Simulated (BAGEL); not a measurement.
# ScH2O2F (SMILES [OH][Sc]([OH])[F]): B3LYP/6-31G(d) (density fitting with qzvpp-jkfit, spherical functions)

What is the energy change on altering one bond length of ScH2O2F at B3LYP/6-31G* (density fitting with qzvpp-jkfit, spherical functions)? 

The results are computed with BAGEL 1.2.2.

2 further runs of the same task are left out: 2 set aside as unsound or not needed.

**1. The molecule**

ScH2O2F: 6 atoms, total charge 0, spin state singlet. SMILES: `[OH][Sc]([OH])[F]`. The shape is that of a PBE0-D4/def2-TZVP optimisation. This is one conformer, not always the lowest.

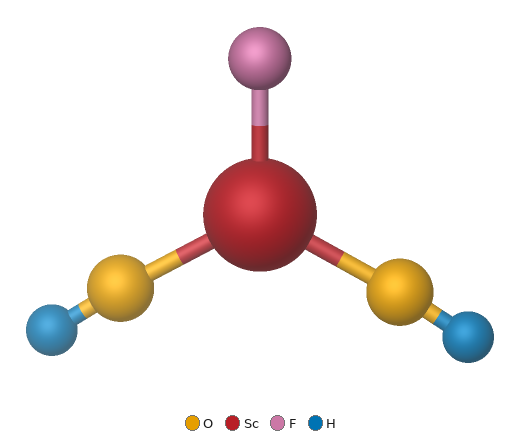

The structure, seen from a chosen angle (oxygen amber, scandium red, fluorine pink, hydrogen blue).

**2. The energy at B3LYP/6-31G(d) (density fitting with qzvpp-jkfit, spherical functions)**

The input, dft.json:

```json
{ "bagel" : [

{
  "title" : "molecule",
  "basis" : "6-31gs.json",
  "df_basis" : "qzvpp-jkfit",
  "angstrom" : true,
  "geometry" : [
    { "atom" : "O", "xyz" : [   -0.518900,    1.317400,   -0.905600 ] },
    { "atom" : "Sc", "xyz" : [   -0.146300,   -0.379300,   -0.237400 ] },
    { "atom" : "O", "xyz" : [    0.825600,   -0.643100,    1.328000 ] },
    { "atom" : "F", "xyz" : [   -0.766100,   -1.862800,   -1.164800 ] },
    { "atom" : "H", "xyz" : [   -0.680100,    2.207800,   -1.200900 ] },
    { "atom" : "H", "xyz" : [    1.327900,   -0.704000,    2.134400 ] }
  ]
},
{ "title" : "ks", "xc_func" : "b3lyp" },
{ "title" : "print", "file" : "orbitals.molden", "orbitals" : true }

]}
```

The basis set 6-31G* is read from a file made from the Basis Set Exchange's data (not shown).

Run with:

```bash
$ BAGEL_NUM_THREADS=1 BAGEL dft.json > dft.out
```

Output:

```text
* using 1 threads per process

  ===============================================================
  ===============================================================

  *** Geometry ***

  { "atom" : "O", "xyz" : [     -0.980579,      2.489525,     -1.711336 ] },
  { "atom" : "Sc", "xyz" : [     -0.276467,     -0.716773,     -0.448621 ] },
  { "atom" : "O", "xyz" : [      1.560158,     -1.215283,      2.509556 ] },
  { "atom" : "F", "xyz" : [     -1.447719,     -3.520182,     -2.201153 ] },
  { "atom" : "H", "xyz" : [     -1.285203,      4.172137,     -2.269372 ] },
  { "atom" : "H", "xyz" : [      2.509367,     -1.330367,      4.033431 ] },

  Number of auxiliary basis functions:      531

  Since a DF basis is specified, we compute 2- and 3-index integrals:
    o Being stored without compression. Storage requirement is 0.027 GB

  Number of basis functions:       80
  Number of electrons      :       48

    * METHOD: MOLECULE                             0.32

  *** Kohn-Sham DFT ***

    * Removing 9117 points whose weight is below 1.00e-10
    * Grid points: 80319

  === Nuclear Repulsion ===
   204.9238368722

       - DIIS with orbital gradients will be used.

  === KS iteration (b3lyp / 6-31gs.json) ===
      0       -943.09813738          0.15174770           0.29
      1       -931.47486267          0.19529114           0.28
      2       -930.31493916          0.15394942           0.28
      3       -981.81976801          0.15669683           0.28
      4      -1008.90645148          0.07483399           0.28
      5       -995.68036243          0.10866887           0.28
      6      -1000.19904982          0.11554156           0.28
      7      -1010.91309884          0.05337814           0.28
      8       -997.36194885          0.18551270           0.28
      9      -1011.70719366          0.03944771           0.28
     10      -1012.29418378          0.00991760           0.28
     11      -1012.34034387          0.00576120           0.28
     12      -1012.35209426          0.00222054           0.28
     13      -1012.35431494          0.00027201           0.28
     14      -1012.35434369          0.00012192           0.28
     15      -1012.35434916          0.00004804           0.28
     16      -1012.35434998          0.00001996           0.28
     17      -1012.35435017          0.00000298           0.28
     18      -1012.35435018          0.00000182           0.28
     19      -1012.35435018          0.00000041           0.28
     20      -1012.35435018          0.00000009           0.28
     21      -1012.35435018          0.00000007           0.28
     22      -1012.35435018          0.00000001           0.28
     23      -1012.35435018          0.00000001           0.28
    * SCF iteration converged.

    * Permanent dipole moment:
           (   -0.328152,    -0.796723,    -0.491042) a.u.

    * METHOD: KS                                   7.06

    * METHOD: PRINT                                0.02

  ===============================================================
```

Wall time 7.5 s (1 thread of Arm Neoverse V1, shared host); peak memory 0.34 GiB.

**3. The distorted shape, same level**

The input, calc.json:

```json
{ "bagel": [

{
  "title": "molecule",
  "basis": "6-31gs.json",
  "df_basis": "qzvpp-jkfit",
  "angstrom": true,
  "geometry": [
    { "atom": "O", "xyz": [   -1.121665,    1.390481,   -1.873289 ] },
    { "atom": "Sc", "xyz": [   -0.749065,   -0.306219,   -1.205089 ] },
    { "atom": "O", "xyz": [    0.222835,   -0.570019,    0.360311 ] },
    { "atom": "F", "xyz": [   -1.368865,   -1.789719,   -2.132489 ] },
    { "atom": "H", "xyz": [   -1.282865,    2.280881,   -2.168589 ] },
    { "atom": "H", "xyz": [    1.327900,   -0.704000,    2.134400 ] }
  ]
},
{ "title": "ks", "xc_func": "b3lyp" },
{ "title": "print", "file": "orbitals.molden", "orbitals": true }

]}
```

The basis set 6-31G* is read from a file made from the Basis Set Exchange's data (not shown).

Run with:

```bash
$ BAGEL_NUM_THREADS=1 BAGEL calc.json > calc.out
```

Output:

```text
* using 1 threads per process

  ===============================================================
  ===============================================================

  *** Geometry ***

  { "atom" : "O", "xyz" : [     -2.119640,      2.627628,     -3.540003 ] },
  { "atom" : "Sc", "xyz" : [     -1.415528,     -0.578670,     -2.277288 ] },
  { "atom" : "O", "xyz" : [      0.421097,     -1.077180,      0.680889 ] },
  { "atom" : "F", "xyz" : [     -2.586780,     -3.382079,     -4.029820 ] },
  { "atom" : "H", "xyz" : [     -2.424264,      4.310240,     -4.098039 ] },
  { "atom" : "H", "xyz" : [      2.509367,     -1.330367,      4.033431 ] },

  Number of auxiliary basis functions:      531

  Since a DF basis is specified, we compute 2- and 3-index integrals:
    o Being stored without compression. Storage requirement is 0.027 GB

  Number of basis functions:       80
  Number of electrons      :       48

    * METHOD: MOLECULE                             0.32

  *** Kohn-Sham DFT ***

    * Removing 8217 points whose weight is below 1.00e-10
    * Grid points: 81219

  === Nuclear Repulsion ===
   200.8808809851

       - DIIS with orbital gradients will be used.

  === KS iteration (b3lyp / 6-31gs.json) ===
      0       -947.30671012          0.18935340           0.30
      1       -920.34326396          0.15584086           0.29
      2       -930.01637535          0.15267545           0.29
      3      -1009.40182731          0.06976383           0.28
      4      -1006.63725491          0.09118475           0.28
      5      -1008.31413222          0.07832197           0.29
      6      -1011.76941651          0.02221428           0.29
      7      -1009.95532576          0.04970980           0.28
      8      -1011.84527069          0.02389507           0.28
      9      -1012.07813205          0.00856560           0.28
     10      -1012.13363202          0.00660151           0.28
     11      -1012.14537713          0.00352147           0.28
     12      -1012.15025781          0.00231354           0.28
     13      -1012.15264998          0.00032827           0.29
     14      -1012.15269235          0.00015285           0.29
     15      -1012.15268782          0.00016752           0.28
     16      -1012.15270451          0.00001935           0.28
     17      -1012.15270457          0.00001689           0.28
     18      -1012.15270471          0.00000200           0.28
     19      -1012.15270470          0.00000288           0.28
     20      -1012.15270471          0.00000054           0.28
     21      -1012.15270471          0.00000037           0.28
     22      -1012.15270471          0.00000025           0.28
     23      -1012.15270471          0.00000008           0.28
     24      -1012.15270471          0.00000004           0.28
     25      -1012.15270471          0.00000004           0.28
     26      -1012.15270471          0.00000002           0.28
     27      -1012.15270471          0.00000001           0.28
    * SCF iteration converged.

    * Permanent dipole moment:
           (   -0.385938,    -0.827546,    -0.582196) a.u.

    * METHOD: KS                                   8.35

    * METHOD: PRINT                                0.02

  ===============================================================
```

Wall time 9 s (1 thread of Arm Neoverse V1, shared host); peak memory 0.34 GiB.

**4. What came out**

At B3LYP/6-31G* (density fitting with qzvpp-jkfit, spherical functions):

| quantity | value |
| --- | --- |
| first shape: total energy | -1012.35435 Eh |
| first shape: dipole moment | 2.52 D |
| first shape: HOMO energy | -7.84 eV |
| first shape: LUMO energy | -1.69 eV |
| first shape: HOMO–LUMO gap | 6.15 eV |
| distorted shape: total energy | -1012.15270 Eh |
| distorted shape: dipole moment | 2.75 D |
| distorted shape: HOMO energy | -7.71 eV |
| distorted shape: LUMO energy | -5.15 eV |
| distorted shape: HOMO–LUMO gap | 2.56 eV |
| energy change with the O3–H6 bond stretched from 0.952 to 2.094 Å | 5.487 eV |

In words: One bond (distorted shape) is far stretched, which a spin-restricted single reference describes badly; a broken-symmetry solution may lie lower. With the O3–H6 bond stretched from 0.952 to 2.094 Å the energy rises by 5.49 eV (127 kcal/mol). The first shape isn't relaxed at this level, so the change isn't measured from a minimum. A restricted reference can't describe the breaking bond well at this length.
